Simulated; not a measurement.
# NaRu3: a trial structure relaxed

Aim: relax NaRu3 from this start, random cell with space group P6/mmm (No. 191), and see where it ends.

Program: an electronic-structure code. Level of theory: DFT PBE, scalar-relativistic, plane waves, PAW. These are calculated values, not measurements.

### Step 1. The starting structure

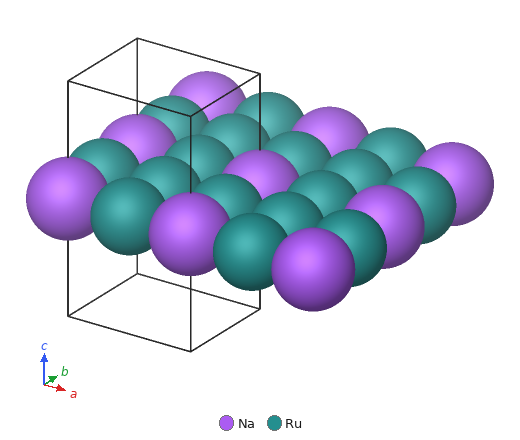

Start, viewed slightly off an axis; sodium purple, ruthenium teal. 2×2×1 cells are drawn. Atoms on the faces are drawn again on the opposite ones.

Coordinates:

```
CELL_PARAMETERS angstrom
3.92458 0.00000 0.00000
-1.96229 3.39879 0.00000
0.00000 0.00000 4.88762
ATOMIC_POSITIONS crystal
Na 0.00000 0.00000 0.50000
Ru 0.50000 0.00000 0.50000
Ru 0.00000 0.50000 0.50000
Ru 0.50000 0.50000 0.50000
```

This is candidate A: random cell with space group P6/mmm (No. 191).

### Step 2. Rough relaxation on the coarse mesh (candidate A)

input.yaml reads:

```yaml
crystal:
  lattice:
    - [3.92457919, 0.0, 0.0]
    - [-1.962289595, 3.3987852777, 0.0]
    - [0.0, 0.0, 4.8876174284]
  atoms:
    - { symbol: Na, position: [0.0, 0.0, 0.5] }
    - { symbol: Ru, position: [0.5, 0.0, 0.5] }
    - { symbol: Ru, position: [0.0, 0.5, 0.5] }
    - { symbol: Ru, position: [0.5, 0.5, 0.5] }
basis:
  ecutwfc: 420
kpoints:
  mp_grid: { grid: [6, 6, 4] }
hamiltonian:
  xc: pbe
scf:
  occupations: { method: gaussian, width: 0.1 }
  lower_state_search: "off"
output:
  forces: true
  stress: true
  eigenvalues: true
relax:
  adjacent_minimum: "off"
  f_tol: 0.04
  max_steps: 70
  cell: { stress_tol: 0.4 }
```

On the command line:

```sh
$ dft run input.yaml --threads 1 --pin off --max-ram 2560MiB --backend cpu --events-out ev --progress --plain --runs-dir out
```

The log of the run:

```text
Warning: RAYON_NUM_THREADS=1 ignored (pool sized by the plan → 1); use --threads N
Engine: dft, aarch64-unknown-linux-gnu
Pseudopotentials: kind: paw
Pseudopotential: Na, paw, valence charge 9, recommended cutoff 420 eV (normal), Na.paw
Pseudopotential: Ru, paw, valence charge 16, recommended cutoff 420 eV (normal), Ru.paw
Functional definition: PBE
  parameter kappa = 0.804
  parameter beta = 0.06672455060314922
  exchange = pbe_x(kappa = kappa, mu = beta*pi^2/3)
  correlation = pbe_c(beta = beta)
Crystal: 4 atoms, lattice volume = 65.195 Å³
Basis set: ecut = 420 eV, 1277 PW (Γ), exchange–correlation on 54×54×72 points (8 copies of the dense FFT grid, shifted against one another)
Bands: 35, of which v1, the nominal top of the filled ones, is band 29 counted from 1 (28 counted from 0)
Symmetry: 24 space group operations
Space group: P6/mmm (ITA 191), of the structure as read, at distance tolerance 4.0e-5 Å
k-points: 21 of 144
Non-local potential: Na, projectors of the file, l = 0: 3, l = 1: 2, l = 2: 1
Non-local potential: Ru, projectors of the file, l = 0: 3, l = 1: 2, l = 2: 2, l = 3: 1
PAW form: soft (Blöchl's): semilocal exchange-correlation on the pseudo side does not see the compensation charge
PAW one-centre angular grid: Na, 110 points (default); XC on 64 Gauss nodes
PAW one-centre angular grid: Ru, 590 points (default); XC on 64 Gauss nodes
Initial density: superposition of atomic densities (neutral atoms: chi_scale 0, normalization atom), corrected by the library's trained network
Initial wavefunctions: pseudopotential atomic-orbital guess
Functional: x = pbe(κ = 0.804, μ = 0.2195149727645171), c = pbe(β = 0.06672455060314922)
SCF iter   1: F=—  HF=-19085.231069 eV  |F-HF|=—  |Δ(HF+E_count)|=         —  Δρ=4.02e-2  dr2=1.43e0  ethr=1.77e-3  ⟨swp⟩=7.1  Hψ=3459  notcnv=0
preconditioner: auto → LDOS  [metal: Δε(μ)=0.040 eV  Ē_g=12.635 eV  σ=0.100 eV  W_gap=0.22  n_scr=22 (ndim 8)  ℏωp=25.6 eV  f_vac=0.296  D(μ)=4.86/eV (n_scr^D=52)  β→1.0]
SCF iter   2: F=—  HF=-19085.293602 eV  |F-HF|=—  |Δ(HF+E_count)|=   6.25e-2  Δρ=2.40e-2  dr2=3.21e-1  ethr=1.77e-3  ⟨swp⟩=3.1  Hψ=1688  notcnv=0  defer=38
SCF iter   3: F=—  HF=-19085.255927 eV  |F-HF|=—  |Δ(HF+E_count)|=   3.77e-2  Δρ=1.14e-2  dr2=9.58e-2  ethr=5.63e-4  ⟨swp⟩=2.5  Hψ=1328  notcnv=0  defer=38
SCF iter   4: F=—  HF=-19085.241720 eV  |F-HF|=—  |Δ(HF+E_count)|=   1.42e-2  Δρ=4.33e-3  dr2=1.23e-2  ethr=1.68e-4  ⟨swp⟩=2.1  Hψ=1050  notcnv=0  defer=39
SCF iter   5: F=—  HF=-19085.239010 eV  |F-HF|=—  |Δ(HF+E_count)|=   2.71e-3  Δρ=8.30e-4  dr2=7.48e-4  ethr=2.16e-5  ⟨swp⟩=2.2  Hψ=991  notcnv=0  defer=39
SCF iter   6: F=—  HF=-19085.238912 eV  |F-HF|=—  |Δ(HF+E_count)|=   9.77e-5  Δρ=1.54e-4  dr2=2.48e-5  ethr=1.31e-6  ⟨swp⟩=2.0  Hψ=1166  notcnv=0  defer=39
SCF iter   7: F=—  HF=-19085.238958 eV  |F-HF|=—  |Δ(HF+E_count)|=   4.61e-5  Δρ=2.73e-5  dr2=5.28e-7  ethr=4.35e-8  ⟨swp⟩=2.0  Hψ=1124  notcnv=0  defer=39
SCF iter   8: F=-19085.238958 eV  HF=-19085.238958 eV  |F-HF|=2.58e-10  |Δ(HF+E_count)|=   3.61e-7  Δρ=6.68e-6  dr2=1.33e-8  ethr=1.75e-10  ⟨swp⟩=13.4  Hψ=3886  notcnv=0
SCF 1 converged in 8 iterations: F = -19085.238958 eV  dr2 = 1.33e-8
relax step   1: F+E_penalty+E_count = -19085.23895844 eV  Δ(F+E_penalty+E_count) = +0.000e0 eV  max|allowed force component| = 4.996e-29 eV/Å  Δτ_max = 0.0000 Å  P = +224.801 GPa  Ω = 65.195 Å³  (8 SCF iters, dr2 threshold 1.00e-7 eV, accepted)
[... from here on, the SCF cycles and remarks between the steps are left out ...]
relax step   2: F+E_penalty+E_count = -19096.26930168 eV  Δ(F+E_penalty+E_count) = -1.103e1 eV  max|allowed force component| = 1.956e-28 eV/Å  Δτ_max = 0.0000 Å  P = +143.977 GPa  Ω = 71.702 Å³  energy of the carried Pulay correction = -7.205e-3 eV  (8 SCF iters, dr2 threshold 4.00e-7 eV, accepted)
relax step   3: F+E_penalty+E_count = -19103.62147263 eV  Δ(F+E_penalty+E_count) = -7.352e0 eV  max|allowed force component| = 2.761e-29 eV/Å  Δτ_max = 0.0000 Å  P = +89.240 GPa  Ω = 78.456 Å³  energy of the carried Pulay correction = -1.411e-2 eV  (9 SCF iters, dr2 threshold 4.00e-7 eV, accepted)
relax step   4: F+E_penalty+E_count = -19108.25761824 eV  Δ(F+E_penalty+E_count) = -4.636e0 eV  max|allowed force component| = 1.630e-29 eV/Å  Δτ_max = 0.0000 Å  P = +51.338 GPa  Ω = 85.424 Å³  energy of the carried Pulay correction = -2.072e-2 eV  (8 SCF iters, dr2 threshold 4.00e-7 eV, accepted)
relax step   5: F+E_penalty+E_count = -19110.89077613 eV  Δ(F+E_penalty+E_count) = -2.633e0 eV  max|allowed force component| = 6.311e-30 eV/Å  Δτ_max = 0.0000 Å  P = +23.707 GPa  Ω = 92.479 Å³  energy of the carried Pulay correction = -2.702e-2 eV  (7 SCF iters, dr2 threshold 4.00e-7 eV, accepted)
relax step   6: F+E_penalty+E_count = -19111.97887253 eV  Δ(F+E_penalty+E_count) = -1.088e0 eV  max|allowed force component| = 2.945e-29 eV/Å  Δτ_max = 0.0000 Å  P = +4.609 GPa  Ω = 94.705 Å³  energy of the carried Pulay correction = -3.046e-2 eV  (7 SCF iters, dr2 threshold 4.00e-7 eV, accepted)
relax step   7: F+E_penalty+E_count = -19112.22252802 eV  Δ(F+E_penalty+E_count) = -2.437e-1 eV  max|allowed force component| = 6.048e-30 eV/Å  Δτ_max = 0.0000 Å  P = -0.756 GPa  Ω = 91.876 Å³  energy of the carried Pulay correction = -2.971e-2 eV  (6 SCF iters, dr2 threshold 4.00e-7 eV, accepted)
relax step   8: F+E_penalty+E_count = -19112.47841619 eV  Δ(F+E_penalty+E_count) = -2.559e-1 eV  max|allowed force component| = 8.677e-30 eV/Å  Δτ_max = 0.0000 Å  P = -2.911 GPa  Ω = 87.624 Å³  energy of the carried Pulay correction = -2.759e-2 eV  (6 SCF iters, dr2 threshold 4.00e-7 eV, accepted)
relax step   9: F+E_penalty+E_count = -19112.83257631 eV  Δ(F+E_penalty+E_count) = -3.542e-1 eV  max|allowed force component| = 3.787e-29 eV/Å  Δτ_max = 0.0000 Å  P = -4.332 GPa  Ω = 82.984 Å³  energy of the carried Pulay correction = -2.489e-2 eV  (6 SCF iters, dr2 threshold 4.00e-7 eV, accepted)
relax step  10: F+E_penalty+E_count = -19113.36026348 eV  Δ(F+E_penalty+E_count) = -5.277e-1 eV  max|allowed force component| = 7.889e-30 eV/Å  Δτ_max = 0.0000 Å  P = -5.898 GPa  Ω = 78.225 Å³  energy of the carried Pulay correction = -2.182e-2 eV  (7 SCF iters, dr2 threshold 4.00e-7 eV, accepted)
relax step  11: F+E_penalty+E_count = -19114.01597291 eV  Δ(F+E_penalty+E_count) = -6.557e-1 eV  max|allowed force component| = 1.045e-29 eV/Å  Δτ_max = 0.0000 Å  P = -7.232 GPa  Ω = 73.409 Å³  energy of the carried Pulay correction = -1.839e-2 eV  (6 SCF iters, dr2 threshold 4.00e-7 eV, accepted)
relax step  12: F+E_penalty+E_count = -19114.74173816 eV  Δ(F+E_penalty+E_count) = -7.258e-1 eV  max|allowed force component| = 6.784e-29 eV/Å  Δτ_max = 0.0000 Å  P = -7.208 GPa  Ω = 68.504 Å³  energy of the carried Pulay correction = -1.451e-2 eV  (6 SCF iters, dr2 threshold 4.00e-7 eV, accepted)
relax step  13: F+E_penalty+E_count = -19115.45051544 eV  Δ(F+E_penalty+E_count) = -7.088e-1 eV  max|allowed force component| = 1.072e-29 eV/Å  Δτ_max = 0.0000 Å  P = -5.038 GPa  Ω = 63.594 Å³  energy of the carried Pulay correction = -1.025e-2 eV  (7 SCF iters, dr2 threshold 4.00e-7 eV, accepted)
relax step  14: F+E_penalty+E_count = -19115.89435783 eV  Δ(F+E_penalty+E_count) = -4.438e-1 eV  max|allowed force component| = 5.259e-30 eV/Å  Δτ_max = 0.0000 Å  P = +1.578 GPa  Ω = 58.741 Å³  energy of the carried Pulay correction = -5.649e-3 eV  (7 SCF iters, dr2 threshold 4.00e-7 eV, accepted)
relax step  15: F+E_penalty+E_count = -19115.94250579 eV  Δ(F+E_penalty+E_count) = -4.815e-2 eV  max|allowed force component| = 2.130e-29 eV/Å  Δτ_max = 0.0000 Å  P = -2.752 GPa  Ω = 57.540 Å³  energy of the carried Pulay correction = -5.030e-3 eV  (7 SCF iters, dr2 threshold 4.00e-7 eV, accepted)
relax step  16: F+E_penalty+E_count = -19115.96500825 eV  Δ(F+E_penalty+E_count) = -2.250e-2 eV  max|allowed force component| = 2.630e-30 eV/Å  Δτ_max = 0.0000 Å  P = +0.014 GPa  Ω = 57.839 Å³  energy of the carried Pulay correction = -5.034e-3 eV  (6 SCF iters, dr2 threshold 4.00e-7 eV, accepted)
relax step  17: F+E_penalty+E_count = -19115.96659366 eV  Δ(F+E_penalty+E_count) = -1.585e-3 eV  max|allowed force component| = 4.363e-30 eV/Å  Δτ_max = 0.0000 Å  P = +0.607 GPa  Ω = 57.499 Å³  energy of the carried Pulay correction = -4.717e-3 eV  (6 SCF iters, dr2 threshold 4.00e-7 eV, accepted)
relax step  18: F+E_penalty+E_count = -19115.96684649 eV  Δ(F+E_penalty+E_count) = -2.528e-4 eV  max|allowed force component| = 3.620e-30 eV/Å  Δτ_max = 0.0000 Å  P = -0.041 GPa  Ω = 57.685 Å³  energy of the carried Pulay correction = -4.916e-3 eV  (6 SCF iters, dr2 threshold 4.00e-7 eV, accepted)
relax step  19: F+E_penalty+E_count = -19117.08209569 eV  Δ(F+E_penalty+E_count) = -1.115e0 eV  max|allowed force component| = 1.045e-29 eV/Å  Δτ_max = 0.0000 Å  P = +21.617 GPa  Ω = 57.685 Å³  stress off target by 3.22e1 GPa  SCF on the basis re-selected at this cell (its energy is not comparable with the rows above)  (9 SCF iters)
relax step  20: F+E_penalty+E_count = -19117.51759482 eV  Δ(F+E_penalty+E_count) = -4.355e-1 eV  max|allowed force component| = 2.722e-29 eV/Å  Δτ_max = 0.0000 Å  P = +13.422 GPa  Ω = 59.484 Å³  energy of the carried Pulay correction = -8.569e-4 eV  (7 SCF iters, dr2 threshold 4.00e-7 eV, accepted)
relax step  21: F+E_penalty+E_count = -19118.02996777 eV  Δ(F+E_penalty+E_count) = -5.124e-1 eV  max|allowed force component| = 1.788e-29 eV/Å  Δτ_max = 0.0000 Å  P = +5.843 GPa  Ω = 61.681 Å³  energy of the carried Pulay correction = -1.967e-3 eV  (7 SCF iters, dr2 threshold 4.00e-7 eV, accepted)
relax step  22: F+E_penalty+E_count = -19118.19798739 eV  Δ(F+E_penalty+E_count) = -1.680e-1 eV  max|allowed force component| = 5.944e-29 eV/Å  Δτ_max = 0.0000 Å  P = +8.594 GPa  Ω = 61.885 Å³  energy of the carried Pulay correction = -2.385e-3 eV  (8 SCF iters, dr2 threshold 4.00e-7 eV, accepted)
relax step  23: F+E_penalty+E_count = -19118.29330366 eV  Δ(F+E_penalty+E_count) = -9.532e-2 eV  max|allowed force component| = 4.453e-29 eV/Å  Δτ_max = 0.0000 Å  P = +3.794 GPa  Ω = 62.887 Å³  energy of the carried Pulay correction = -2.661e-3 eV  (7 SCF iters, dr2 threshold 4.00e-7 eV, accepted)
relax step  24: F+E_penalty+E_count = -19118.31154634 eV  Δ(F+E_penalty+E_count) = -1.824e-2 eV  max|allowed force component| = 1.265e-28 eV/Å  Δτ_max = 0.0000 Å  P = +0.281 GPa  Ω = 64.317 Å³  energy of the carried Pulay correction = -3.223e-3 eV  (7 SCF iters, dr2 threshold 4.00e-7 eV, accepted)
relax step  25: F+E_penalty+E_count = -19118.31167851 eV  Δ(F+E_penalty+E_count) = -1.322e-4 eV  max|allowed force component| = 2.945e-29 eV/Å  Δτ_max = 0.0000 Å  P = -0.000 GPa  Ω = 64.409 Å³  energy of the carried Pulay correction = -3.253e-3 eV  (6 SCF iters, dr2 threshold 4.00e-7 eV, accepted)
relax step  26: F+E_penalty+E_count = -19118.32530572 eV  Δ(F+E_penalty+E_count) = -1.363e-2 eV  max|allowed force component| = 3.497e-29 eV/Å  Δτ_max = 0.0000 Å  P = +0.558 GPa  Ω = 64.409 Å³  stress off target by 7.98e-1 GPa  SCF on the basis re-selected at this cell (its energy is not comparable with the rows above)  (7 SCF iters)
relax step  27: F+E_penalty+E_count = -19118.32596768 eV  Δ(F+E_penalty+E_count) = -6.620e-4 eV  max|allowed force component| = 2.630e-29 eV/Å  Δτ_max = 0.0000 Å  P = +0.082 GPa  Ω = 64.653 Å³  energy of the carried Pulay correction = -6.342e-5 eV  (6 SCF iters, dr2 threshold 4.00e-7 eV, accepted)
relax step  28: F+E_penalty+E_count = -19118.32602865 eV  Δ(F+E_penalty+E_count) = -6.097e-5 eV  max|allowed force component| = 3.155e-29 eV/Å  Δτ_max = 0.0000 Å  P = +0.078 GPa  Ω = 64.653 Å³  stress off target by 1.16e-1 GPa  SCF on the basis re-selected at this cell (its energy is not comparable with the rows above)  (6 SCF iters)
basis re-selected at this cell: Δ(F+E_penalty+E_count) = -6.097e-5 eV, ΔP = -0.004 GPa vs the last step (what re-selecting the basis moved, of the pressure what is left beyond the Pulay correction that the steps carried, after the strain that the cell walked since its last selection, with what the two solves' SCF thresholds leave and, on support functions, any second-order correction that the steps lacked; it is no measure of the basis error at this ecutwfc). This SCF's stress stands 1.16e-1 GPa from its target on what of the cell is left free (relax.cell.stress_tol is 4.00e-1 GPa) and its largest allowed force component is 3.16e-29 eV/Å (relax.f_tol is 4.00e-2 eV/Å): within both
SCF converged after 6 iterations
Free energy (F): -19118.326029 eV
Harris-Foulkes:  -19118.326029 eV  (|F-HF|=6.18e-11)
Internal energy: -19118.264608 eV  (E = F + TS)
E sigma→0 (E₀):  -19118.295318 eV
Entropy (-TS):   -0.061421 eV (-15.355 meV/atom)
Fermi energy:    15.525571 eV
--- Per-component energies (eV) ---
  E_band       = -611.431249
  E_kinetic    = 1665.426555
  E_local      = -6007.108472  (includes V_loc(G=0)·N_el)
  E_nonlocal   = 1152.392585
  E_hartree    = 2025.003501
  E_xc         = -607.305182
  E_vxc        = -763.104276  (∫ρ·V_xc dr)
  E_paw        = -10648.256599  (= ΣΔE_a)
  E_vpaw       = -709.043789  (= ΣTr[D̂ρ^β])
  E_aug_tail   = -0.000509  (compensation charges beyond the density's cutoff)
  E_ewald      = -6698.416486
  E_smearing   = -0.061421  (= −TS)
  E_closure    = -0.000000  (closes the sum)
  Σ components = -19118.326029   (vs F -19118.326029, Δ=0.00e0)
--- Forces (eV/Å), atoms counted from 1 ---
  atom   1  Na    -0.00000000     0.00000000     0.00000000
  atom   2  Ru     0.00000000     0.00000000     0.00000000
  atom   3  Ru     0.00000000     0.00000000     0.00000000
  atom   4  Ru    -0.00000000    -0.00000000     0.00000000
  max |Σ_I F_I| component: 1.79e-29 eV/Å
--- Stress (GPa, compression-positive) ---
        0.115876       0.000000       0.000000
        0.000000       0.115876      -0.000000
        0.000000      -0.000000       0.001165
  P = ⅓ Tr σ = 0.0776 GPa (0.776 kbar)
--- Band table (eV; the first three rows and the last of 21) ---
  k-point 0: bands = ["-56.8419", "-56.7870", "-56.7870", "-36.3840", "-27.1058", "-26.8642", "-26.8642", "-26.5900", "-26.5736", "-26.5736", "-26.0664", "-26.0273", "-26.0273", "-8.2743", "-8.2743", "-7.9688", "9.3388", "10.8197", "11.2873", "11.2873", "11.3684", "11.8051", "11.8051", "15.1009", "15.1009", "16.0720", "16.1511", "16.5678", "16.5678", "16.6784", "16.6784", "17.2390", "17.4624", "17.6354", "17.6354"]
[... 3 lines left out ...]
--- Relaxed structure (25 steps of the walk, 25 accepted, 3 SCFs on fresh bases) ---
  F+E_penalty+E_count = -19118.32602865 eV   max|allowed force component| = 3.155e-29 eV/Å   (the final SCF, on the basis selected at the relaxed cell)
  cell:  # Å, volume = 64.6531 Å³
    - [5.584573299523317, -6.733852415115283e-32, -1.4898799466484038e-32]
    - [-2.7922866497616585, 4.836382346683475, -5.488316043090436e-18]
    - [-1.761922756715347e-32, -7.892463616564215e-18, 2.393749436873658]
  atoms:
    - { symbol: Na, position: [-1.4444474582904269e-34, -9.62964972193618e-35, 0.49999999999999994] }
    - { symbol: Ru, position: [0.5, -1.925929944387236e-34, 0.49999999999999994] }
    - { symbol: Ru, position: [-2.7347602100984417e-17, 0.49999999999999994, 0.49999999999999994] }
    - { symbol: Ru, position: [0.5, 0.49999999999999994, 0.49999999999999994] }
```

Wall time 67 s (1 thread of Arm Neoverse V2, shared host); peak memory 0.35 GiB.

Relaxation path:

```
step  energy from step 1 (eV/cell)  largest force component (eV/Å)  pressure (GPa)  volume (Å³)
   1                        0.0000                          0.0000          224.80        65.19
   2                      -11.0303                          0.0000          143.98        71.70
   3                      -18.3825                          0.0000           89.24        78.46
   4                      -23.0187                          0.0000           51.34        85.42
   5                      -25.6518                          0.0000           23.71        92.48
   6                      -26.7399                          0.0000            4.61        94.71
   7                      -26.9836                          0.0000           -0.76        91.88
   8                      -27.2395                          0.0000           -2.91        87.62
   9                      -27.5936                          0.0000           -4.33        82.98
  10                      -28.1213                          0.0000           -5.90        78.22
  11                      -28.7770                          0.0000           -7.23        73.41
  12                      -29.5028                          0.0000           -7.21        68.50
  13                      -30.2116                          0.0000           -5.04        63.59
  14                      -30.6554                          0.0000            1.58        58.74
  15                      -30.7035                          0.0000           -2.75        57.54
  16                      -30.7260                          0.0000            0.01        57.84
  17                      -30.7276                          0.0000            0.61        57.50
  18                      -30.7279                          0.0000           -0.04        57.68
  19                      -31.8431                          0.0000           21.62        57.68
  20                      -32.2786                          0.0000           13.42        59.48
  21                      -32.7910                          0.0000            5.84        61.68
  22                      -32.9590                          0.0000            8.59        61.88
  23                      -33.0543                          0.0000            3.79        62.89
  24                      -33.0726                          0.0000            0.28        64.32
  25                      -33.0727                          0.0000            0.00        64.41
  26                      -33.0863                          0.0000            0.56        64.41
  27                      -33.0870                          0.0000            0.08        64.65
  28                      -33.0871                          0.0000            0.08        64.65
```

Step 1 is the start. Steps 19, 26, 28 each repeat the geometry before them on a plane-wave basis chosen anew, so the energy can jump there without any move.

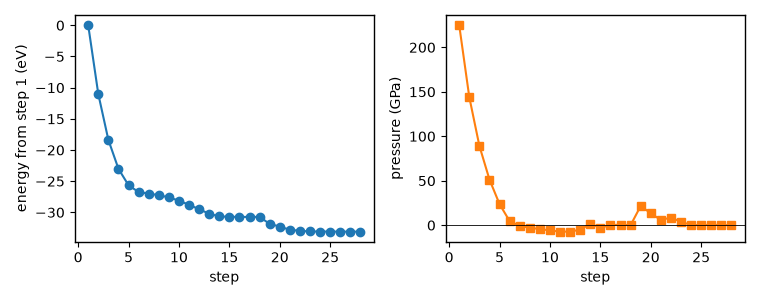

Energy and pressure along the relaxation.

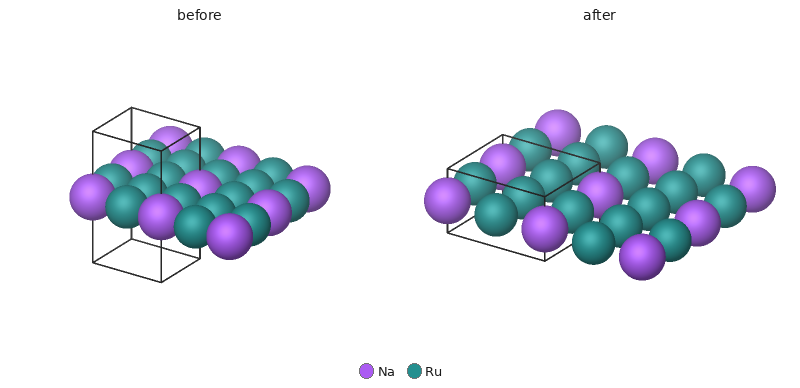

The structure before (left) and after (right) the relaxation, drawn at the same scale.

|  | before | after | change |
| --- | --- | --- | --- |
| a (Å) | 3.925 | 5.585 | +42.3 % |
| b (Å) | 3.925 | 5.585 | +42.3 % |
| c (Å) | 4.888 | 2.394 | -51.0 % |
| volume (Å³/atom) | 16.30 | 16.16 | -0.8 % |
| shortest distance (Å) | 1.962 | 2.394 | +22.0 % |
| space group (0.01 Å) | P6/mmm | P6/mmm | same |

The run keeps the 24 symmetry operations of the start, so it could not have lowered the symmetry.

(Part 1 of 2 ends here.)
